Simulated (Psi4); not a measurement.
# MP2/def2-SVP run of C3H5Cl (SMILES C=C(C)Cl)

What is the vertical ionisation energy of C3H5Cl at MP2/def2-SVP? 

Program for the calculation: Psi4 1.11.

2 further runs of the same task are left out: 2 set aside as unsound or not needed. Runs told in other sessions of the task aren't counted.

### 1 The system as given

C3H5Cl has 9 atoms, charge 0, and is taken as a singlet. As SMILES, `C=C(C)Cl`. The coordinates come from a PBE0-D4/def2-TZVP relaxation.

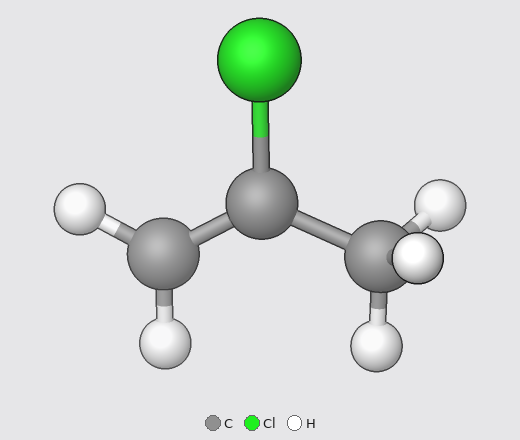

The structure, seen from a chosen angle (carbon grey, chlorine green, hydrogen white).

### 2 The energy at MP2/def2-SVP

The input, run.py:

```python
import numpy as np
from ase.calculators.psi4 import Psi4
from ase import Atoms

mol = Atoms(['C', 'C', 'C', 'Cl', 'H', 'H', 'H', 'H', 'H'], positions=[
    [-0.231310, 1.302260, -0.474160],
    [-0.190530, -0.019610, -0.427330],
    [0.323140, -0.847030, 0.695450],
    [-0.777200, -0.951810, -1.773520],
    [-0.621600, 1.834610, -1.330690],
    [0.135450, 1.878140, 0.367040],
    [-0.459760, -1.507750, 1.076110],
    [1.148070, -1.480680, 0.360190],
    [0.673750, -0.208140, 1.506920],
])
calc = Psi4(atoms=mol, method='mp2', basis='def2-SVP', memory='2200MB', num_threads=1, charge=0, multiplicity=1, label='calc')
calc.psi4.set_options({'puream': True, 'e_convergence': 1e-09, 'd_convergence': 1e-08, 'scf_type': 'pk', 'num_frozen_docc': 8, 'mp2_type': 'conv'})
mol.calc = calc

print(f'energy: {mol.get_potential_energy():.6f} eV')
```

The run is started by

```console
python run.py
```

calc.dat:

```text
[...]
  Running in c1 symmetry.
[...]
  Nuclear repulsion =  149.772381424033114
[...]
  Multiplicity = 1
[...]
  Nalpha       = 20
  Nbeta        = 20
[...]
    Number of basis functions: 85
[...]
   @RHF iter   1:  -575.66619563379129   -4.06892e-01   4.41104e-03 ADIIS/DIIS
[...]
   @RHF iter  12:  -575.76198032322225   -7.04858e-12   5.90558e-09 DIIS
[...]
    Orbital Energies [Eh]
    ---------------------
    Doubly Occupied:
       1A   -104.786785     2A    -11.300509     3A    -11.245022
       4A    -11.240417     5A    -10.550792     6A     -8.025831
       7A     -8.022319     8A     -8.022313     9A     -1.159753
      10A     -1.021681    11A     -0.950926    12A     -0.735574
      13A     -0.644568    14A     -0.625939    15A     -0.596236
      16A     -0.547355    17A     -0.513349    18A     -0.485519
      19A     -0.444165    20A     -0.360077
[...]
  @RHF Final Energy:  -575.76198032322225
   => Energetics <=
    Nuclear Repulsion Energy =            149.7723814240331137
    One-Electron Energy =               -1088.5104648564592935
    Two-Electron Energy =                 362.9761031092038479
    Total Energy =                       -575.7619803232223603
[...]
 Multipole Moments:
 ------------------------------------------------------------------------------------
     Multipole            Electronic (a.u.)      Nuclear  (a.u.)        Total (a.u.)
 ------------------------------------------------------------------------------------
 L = 1.  Multiply by 2.5417464519 to convert [e a0] to [Debye]
 Dipole X            :         -2.6383879            2.8962868            0.2578989
 Dipole Y            :         -2.4841966            2.7217043            0.2375077
 Dipole Z            :         -5.9950264            6.5806737            0.5856473
 Magnitude           :                                                    0.6825720
[...]
	SCS-MP2 Total Energy (a.u.)        :  -576.30337712471101
	SOS-MP2 Total Energy (a.u.)        :  -576.25929855705567
	SCSN-MP2 Total Energy (a.u.)       :  -575.99471516044275
[...]
	SOS-PI-MP2 Total Energy (a.u.)     :  -576.34218492936122
[...]
	MP2 Total Energy (a.u.)            :  -576.30864788771623
[...]
```

Standard output:

```text
energy: -15682.157087 eV
```

Wall time 8.7 s (1 thread of AMD EPYC 7R43 (Zen 3), shared host); peak memory 0.41 GiB.

### 3 The doublet cation, same level

The input, job.py:

```python
import psi4

psi4.set_memory('2200 MB')
psi4.set_num_threads(1)
psi4.core.set_output_file('psi4.out', False)

m = psi4.geometry("""
1 2
C     -0.43711255     2.46091474    -0.89603254
C     -0.36004952    -0.03705753    -0.80753666
C      0.61064610    -1.60065472     1.31421003
Cl    -1.46869514    -1.79866022    -3.35146708
H     -1.17465376     3.46691045    -2.51463966
H      0.25596340     3.54917022     0.69360508
H     -0.86882048    -2.84923456     2.03355318
H      2.16953787    -2.79807968     0.68066045
H      1.27320298    -0.39332760     2.84766609
units bohr
symmetry c1
no_reorient
no_com
""")

psi4.set_options({
    'basis': 'def2-SVP',
    'reference': 'uhf',
    'puream': True,
    'e_convergence': 1e-09,
    'd_convergence': 1e-08,
    'scf_type': 'pk',
    'num_frozen_docc': 8,
    'mp2_type': 'conv',
    'maxiter': 100,
})

E, wfn = psi4.energy("mp2", molecule=m, return_wfn=True)
print(f'total energy {E:.8f} hartree = {E * 27.211386:.5f} eV')
for k, v in sorted(psi4.core.scalar_variables().items()):
    print(f'{k:45s} {v:18.10f}')
```

The run is started by

```console
python job.py
```

psi4.out:

```text
[...]
  Running in c1 symmetry.
[...]
  Nuclear repulsion =  149.772381533680857
[...]
  Multiplicity = 2
[...]
  Nalpha       = 20
  Nbeta        = 19
[...]
    Number of basis functions: 85
[...]
   @UHF iter   1:  -575.34532537811356   -8.60222e-02   4.12605e-03 DIIS/ADIIS
[...]
   @UHF iter  17:  -575.44604644573428   -9.54969e-12   9.62394e-09 DIIS
[...]
   @S^2 Observed:                7.573934584E-01
[...]
    Orbital Energies [Eh]
    ---------------------
    Alpha Occupied:
       1A   -105.048283     2A    -11.613505     3A    -11.550981
       4A    -11.457098     5A    -10.810440     6A     -8.284598
       7A     -8.284120     8A     -8.280426     9A     -1.442683
      10A     -1.305604    11A     -1.204069    12A     -1.002683
      13A     -0.916375    14A     -0.885051    15A     -0.839484
      16A     -0.781320    17A     -0.758826    18A     -0.736526
      19A     -0.683611    20A     -0.665634
    Alpha Virtual:
      21A     -0.136313    22A     -0.023165    23A      0.000381
      24A      0.037437    25A      0.067660    26A      0.086914
[...]
  @UHF Final Energy:  -575.44604644573428
   => Energetics <=
    Nuclear Repulsion Energy =            149.7723815336808570
    One-Electron Energy =               -1078.2649463044990625
    Two-Electron Energy =                 353.0465183250839800
    Total Energy =                       -575.4460464457342823
  UHF NO Occupations:
  HONO-2 :   18  A 1.9988176
  HONO-1 :   19  A 1.9984479
  HONO-0 :   20  A 1.0000000
  LUNO+0 :   21  A 0.0015521
  LUNO+1 :   22  A 0.0011824
[...]
 Multipole Moments:
 ------------------------------------------------------------------------------------
     Multipole            Electronic (a.u.)      Nuclear  (a.u.)        Total (a.u.)
 ------------------------------------------------------------------------------------
 L = 1.  Multiply by 2.5417464519 to convert [e a0] to [Debye]
 Dipole X            :         24.2070421          -24.4316832           -0.2246411
 Dipole Y            :         25.2461038          -24.6625700            0.5835338
 Dipole Z            :         55.0862622          -55.5702502           -0.4839880
 Magnitude           :                                                    0.7907084
[...]
	SCS-MP2 Total Energy (a.u.)        :  -575.94896126549304
	SOS-MP2 Total Energy (a.u.)        :  -575.90803497923991
	SCSN-MP2 Total Energy (a.u.)       :  -575.66213723715066
[...]
	SOS-PI-MP2 Total Energy (a.u.)     :  -575.98503306815746
[...]
	MP2 Total Energy (a.u.)            :  -575.95381574908163
[...]
```

Standard output:

```text
total energy -575.95381575 hartree = -15672.50160 eV
CURRENT CORRELATION ENERGY                         -0.5077693033
CURRENT ENERGY                                   -575.9538157491
CURRENT REFERENCE ENERGY                         -575.4460464457
DD SOLVATION ENERGY                                 0.0000000000
HF KINETIC ENERGY                                 575.0291492994
HF POTENTIAL ENERGY                             -1150.4751957452
HF TOTAL ENERGY                                  -575.4460464457
HF VIRIAL RATIO                                     2.0007250018
MP2 CORRELATION ENERGY                             -0.5077693033
MP2 DOUBLES ENERGY                                 -0.5077693033
MP2 OPPOSITE-SPIN CORRELATION ENERGY               -0.3849904446
MP2 SAME-SPIN CORRELATION ENERGY                   -0.1227788588
MP2 SINGLES ENERGY                                  0.0000000000
MP2 TOTAL ENERGY                                 -575.9538157491
NUCLEAR REPULSION ENERGY                          149.7723815337
ONE-ELECTRON ENERGY                             -1078.2649463045
PCM POLARIZATION ENERGY                             0.0000000000
PE ENERGY                                           0.0000000000
SCF ITERATION ENERGY                             -575.4460464457
SCF ITERATIONS                                     17.0000000000
SCF TOTAL ENERGY                                 -575.4460464457
SCS(N)-MP2 CORRELATION ENERGY                      -0.2160907914
SCS(N)-MP2 TOTAL ENERGY                          -575.6621372372
SCS-MP2 CORRELATION ENERGY                         -0.5029148198
SCS-MP2 TOTAL ENERGY                             -575.9489612655
SCS-MP2-VDW CORRELATION ENERGY                     -0.5541771985
SCS-MP2-VDW TOTAL ENERGY                         -576.0002236442
SOS-MP2 CORRELATION ENERGY                         -0.4619885335
SOS-MP2 TOTAL ENERGY                             -575.9080349792
SOS-PI-MP2 CORRELATION ENERGY                      -0.5389866224
SOS-PI-MP2 TOTAL ENERGY                          -575.9850330682
TWO-ELECTRON ENERGY                               353.0465183251
```

It took 10 s on 1 thread of AMD EPYC 7R43 (Zen 3), shared host; peak memory 0.4 GiB.

### 4 Summary of results

Level: MP2/def2-SVP, 8 core orbitals frozen.

```
                                                                  quantity          value
                                              singlet C3H5Cl: total energy  -576.30865 Eh
                       singlet C3H5Cl: HOMO energy (Hartree–Fock orbitals)       -9.80 eV
                       singlet C3H5Cl: LUMO energy (Hartree–Fock orbitals)        4.27 eV
                     singlet C3H5Cl: HOMO–LUMO gap (Hartree–Fock orbitals)       14.07 eV
               singlet C3H5Cl: correlation energy (8 core orbitals frozen)     -546.7 mEh
                                              doublet cation: total energy  -575.95382 Eh
doublet cation: HOMO energy (Hartree–Fock orbitals) (highest over α and β)      -18.11 eV
 doublet cation: LUMO energy (Hartree–Fock orbitals) (lowest over α and β)       -7.40 eV
               doublet cation: correlation energy (8 core orbitals frozen)     -507.8 mEh
                         doublet cation: ⟨S²⟩ of the reference determinant          0.757
                        vertical ionisation energy (to the doublet cation)       9.655 eV
```

The vertical ionisation energy comes to 9.66 eV (932 kJ/mol). With no_com the log's rotational constants are taken about the origin, not the centre of mass, so they aren't the molecule's.
